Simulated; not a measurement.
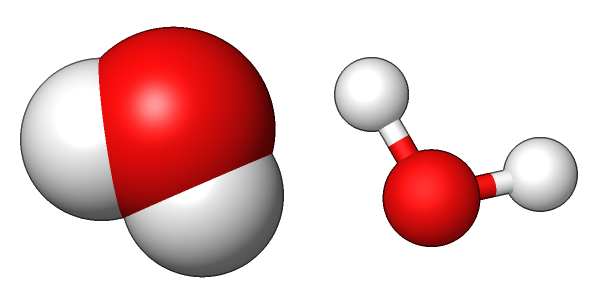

Both panels show the same species. Colours: hydrogen white, oxygen red.

The computed structure is the end point of a PBE0-D4/def2-TZVP optimisation.

> Give the formula.

H2O, 3 atoms: 2 hydrogen and 1 oxygen.

> Which point group does it belong to?

C2v.

> Count the bonded pairs by element.

2 O–H. Sticks follow a distance rule.

Cost: the PBE0-D4/def2-TZVP relaxation behind this (3 atoms in its input) took 0.45 s of wall time on 4 threads of Arm Neoverse V2. The host was shared, and the program was a development build.
